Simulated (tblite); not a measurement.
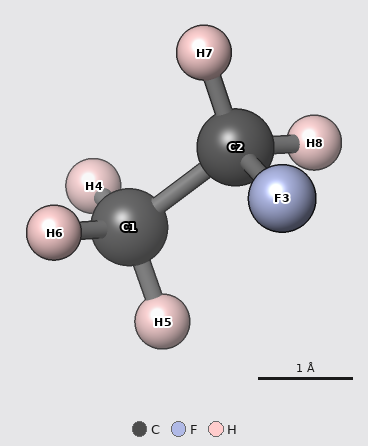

The structure (ball-and-stick view, seen at a tilt; atoms are numbered from 1 in the order of the input). Bond lengths as drawn: C–C 1.52 Å, C–F 1.38 Å and C–H 1.09 Å.

**C2H5F: frequency calculation**

C2H5F (ethyl fluoride), SMILES CCF, computed with GFN2-xTB harmonic vibrations, gas phase (tblite 0.8.0).

**Log**
```
mode    cm-1     km/mol
  1     209.4      0.73
  2     401.1      8.42
  3     823.0      3.22
  4     915.3     17.07
  5    1079.7     53.01
  6    1106.1     41.55
  7    1148.0     13.37
  8    1245.9      0.83
  9    1326.8     10.63
 10    1400.4     11.96
 11    1454.5      0.04
 12    1474.7      3.52
 13    1490.6      4.81
 14    2945.2     34.77
 15    2953.2     34.98
 16    3048.2     24.24
 17    3050.9     13.10
 18    3055.8     25.11
ZPE 174.230  H(298)-E 187.027  G(298)-E 107.898 kJ/mol  S 265.40 J/(mol K)
```

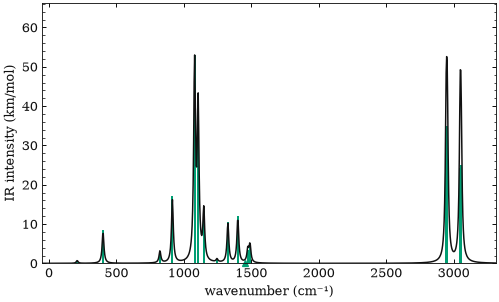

Harmonic infrared spectrum, unscaled: sticks (degenerate modes added up, dark ones marked on the axis) with a Lorentzian envelope of 16 cm⁻¹ full width, scaled to the tallest stick. 18 modes from 209 to 3056 cm⁻¹, none imaginary. The strongest line is at 1080 cm⁻¹ (53 km/mol).

This output came from the following input.

**The input**
```
{"job": {"kind": "ir", "xc": "GFN2-xTB", "basis": "xTB"}, "charge": 0, "multiplicity": 1}
C      0.775879     0.091133     0.059085
C     -0.719530    -0.148090    -0.024229
F     -1.322907     0.850546    -0.752451
H      1.240130    -0.704497     0.634637
H      1.208448     0.108450    -0.938211
H      0.975919     1.044831     0.541368
H     -1.187518    -0.135272     0.965383
H     -0.952307    -1.088275    -0.534713
```

The first line tells a small driver script what to run in tblite; the rest is the geometry in Å.

Launch command:
```bash
OMP_NUM_THREADS=1 python <driver script> task.json out
```

**Summary**

| quantity | value |
| --- | --- |
| outcome | converged |
| total energy | −314.5716 eV |
| zero-point energy | 41.6420 kcal/mol |
| hardware | 1 CPU thread, shared host |
| peak memory | 0.19 GiB |

Cost: the GFN2-xTB harmonic vibrations run behind this (8 atoms in its input) took 0.12 s (wall time) on one thread of Arm Neoverse V1. The machine was shared with other jobs, which can slow a run.
